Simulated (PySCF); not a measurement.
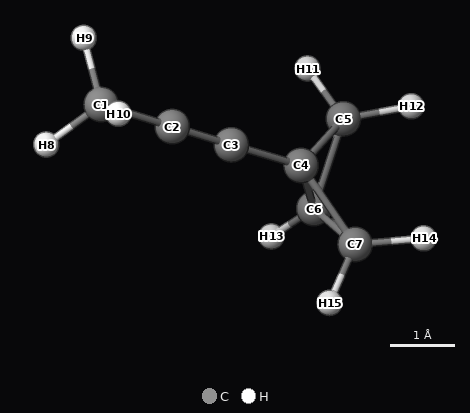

Fig. 1: The structure as given in the input (ball-and-stick view, seen at a tilt; atoms are numbered from 1 in the order of the input). Bond lengths as drawn: C–C 1.20 to 1.50 Å and C–H 1.07 to 1.09 Å.

**C$_{7}$H$_{8}$: NMR shielding calculation**

System: C$_{7}$H$_{8}$.
Method: GIAO revPBE/pcSseg-1 NMR shielding, non-relativistic, gas phase (PySCF 2.14.0).

The geometry comes from this level: GFN2-xTB. It belongs to a series of runs on one base structure; here: revPBE/pcSseg-1; level_shift 0.3; aux def2-universal-jkfit. Figures and captions count atoms from 1; the log counts them from 0 in places.

## The program's output
```
final grid: 121432 points
cycle   1  E = -271.2845415491  dE =  9.403e-01  |g| = 3.125e-01  |ddm| = 3.942e+00
cycle   2  E = -271.3111807166  dE = -2.664e-02  |g| = 1.557e-01  |ddm| = 6.368e-01
cycle   3  E = -271.3171327186  dE = -5.952e-03  |g| = 2.568e-02  |ddm| = 1.691e-01
cycle   4  E = -271.3173208639  dE = -1.881e-04  |g| = 1.505e-02  |ddm| = 9.816e-02
cycle   5  E = -271.3173772121  dE = -5.635e-05  |g| = 3.351e-03  |ddm| = 2.414e-02
cycle   6  E = -271.3173805891  dE = -3.377e-06  |g| = 2.219e-03  |ddm| = 8.640e-03
cycle   7  E = -271.3173819523  dE = -1.363e-06  |g| = 5.165e-04  |ddm| = 3.452e-03
cycle   8  E = -271.3173820953  dE = -1.430e-07  |g| = 1.908e-04  |ddm| = 1.595e-03
cycle   9  E = -271.3173821243  dE = -2.893e-08  |g| = 8.700e-05  |ddm| = 8.033e-04
cycle  10  E = -271.3173821314  dE = -7.128e-09  |g| = 4.213e-05  |ddm| = 4.002e-04
cycle  11  E = -271.3173821333  dE = -1.847e-09  |g| = 2.527e-05  |ddm| = 2.029e-04
cycle  12  E = -271.3173821338  dE = -5.587e-10  |g| = 1.289e-05  |ddm| = 1.063e-04
level shift removed, Fock matrix diagonalised once more
converged SCF energy = -271.3173821338

GIAO shielding tensors (ppm)
atom      isotropic    diamagn.    paramagn.     s11        s22        s33       span
  0 C      176.109     255.579     -79.469    167.090    167.920    193.319     26.229
  1 C      100.261     267.340    -167.079     12.212     24.192    264.378    252.167
  2 C      103.078     244.655    -141.577     13.864     21.878    273.491    259.627
  3 C      178.702     260.510     -81.808    145.044    189.466    201.595     56.550
  4 C      145.378     251.316    -105.938    127.387    140.983    167.764     40.376
  5 C      167.219     254.176     -86.957    140.195    178.033    183.429     43.234
  6 C      145.257     251.139    -105.882    127.079    140.995    167.696     40.617
  7 H       29.714      28.944       0.770     24.441     28.121     36.581     12.141
  8 H       29.613      28.422       1.191     24.644     28.050     36.145     11.501
  9 H       29.513      28.575       0.939     24.471     28.019     36.050     11.579
 10 H       30.294      31.670      -1.377     25.402     26.773     38.705     13.303
 11 H       31.195      30.679       0.516     26.034     28.337     39.214     13.181
 12 H       29.784      33.086      -3.303     25.081     27.412     36.858     11.778
 13 H       31.190      30.724       0.466     26.031     28.336     39.203     13.173
 14 H       30.300      31.814      -1.514     25.413     26.779     38.709     13.296
```

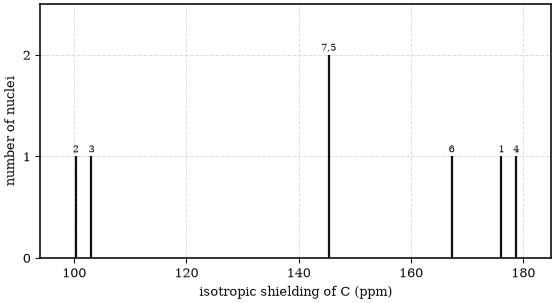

Fig. 2: Isotropic shieldings of the carbon nuclei in this fixed geometry, labelled by atom number; shielding grows to the right, so chemical shift grows to the left. The least shielded is C2 (100.3 ppm), the most shielded C4 (178.7 ppm).

This output came from the following input.

## The input
```
{"job": {"kind": "nmr", "xc": "revPBE", "basis": "pcSseg-1", "pop": false, "scf": {"level_shift": 0.3, "aux": "def2-universal-jkfit"}}, "charge": 0, "multiplicity": 1}
C      0.287919     0.108123     4.740584
C      0.201193     0.105939     3.297518
C      0.127166     0.105121     2.096919
C      0.065735     0.110527     0.697894
C     -0.321600     1.177585    -0.288207
C     -0.983662    -0.160574    -0.335215
C      0.267802    -0.975952    -0.321696
H     -0.506916    -0.504621     5.167517
H      0.188246     1.126704     5.116203
H      1.250886    -0.292069     5.059214
H     -0.897443     2.016819     0.082701
H      0.381974     1.442421    -1.070967
H     -2.012906    -0.443102    -0.284560
H      1.001866    -0.822881    -1.106172
H      0.202665    -2.001755     0.020154
```

The first line tells a small driver script what to run in PySCF; the rest is the geometry in Å.

Launched with:
```bash
OMP_NUM_THREADS=1 python <driver script> task.json out
```

## Results in brief

| quantity | value |
| --- | --- |
| outcome | converged |
| total energy | −271.317382 hartree |
| HOMO | −5.20 eV |
| LUMO | 0.09 eV |
| dipole moment | 0.78 D |
| isotropic shielding, C | 100.3 to 178.7 ppm |
| isotropic shielding, H | 29.5 to 31.2 ppm |
| hardware | 1 CPU thread, shared host |
| wall time | 23 s |
| peak memory | 0.68 GiB |

## Remarks

Settings chosen away from the usual ones: revPBE/pcSseg-1; level_shift 0.3; aux def2-universal-jkfit.

Hardware: one thread of Arm Neoverse V1. The machine was shared with other jobs.
